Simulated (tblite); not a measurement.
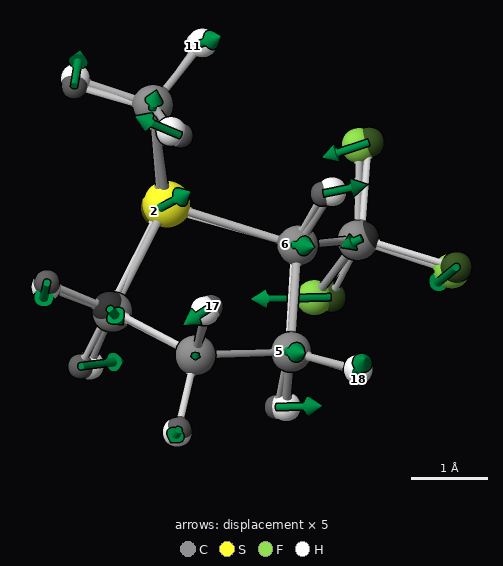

A relaxation of C6H10F3S (charge +1). The starting structure is drawn faded, the final one solid; green arrows show the displacements, magnified 5 times. The two geometries are superimposed by the best rigid fit.

A ball-and-stick model, seen at a tilt.

Method: tblite 0.8.0, GFN2-xTB geometry optimisation, gas phase. 

### What happened in the run?

The atom that moves furthest after the best rigid fit is an F atom (0.23 Å). Largest moves by element: F 0.23 Å, H 0.19 Å, S 0.13 Å, C 0.09 Å. Among the contacts that change: C–F 1.354 → 1.325 Å, C–S 1.827 → 1.807 Å, C–S 1.869 → 1.855 Å, C–H 1.103 → 1.090 Å. Among the angles between lasting bonds that change: C–S–C 96.3° → 101.6°, S–C–C 113.0° → 107.9°, C–S–C 96.5° → 100.5°. Over 77 geometry steps the energy falls by 3.19 kcal/mol. The run took 1 s on 1 thread of Intel(R) Xeon(R) Processor, on a shared host.
